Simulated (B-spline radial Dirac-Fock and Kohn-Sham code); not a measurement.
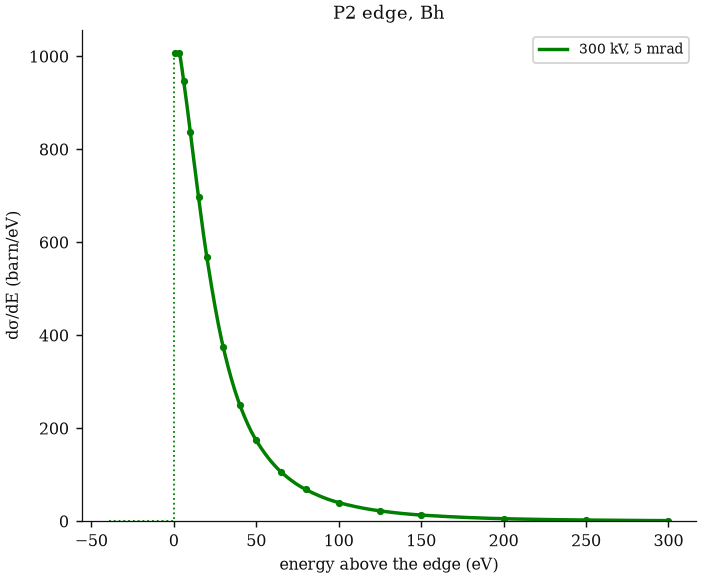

Figure. Energy-differential cross section of an inner-shell edge in electron energy loss, for the beam voltage and collection angle in the key. Species: neutral bohrium, P2 (6p1/2) edge at 71.6 eV (a computed orbital energy). The calculation used the first Born approximation on oscillator strengths in a Dirac–Hartree–Slater potential with a Latter tail, continuum alone (no white lines or fine structure) (a radial B-spline solver).

Summarise the result.

The spectrum shows a saw-tooth edge that is largest at threshold: 1000 b/eV just above threshold, 1000 b/eV at most and 1.4 b/eV 300 eV higher, for 300 kV, 5 mrad. Integrated over the first 100 eV that is 30700 b.
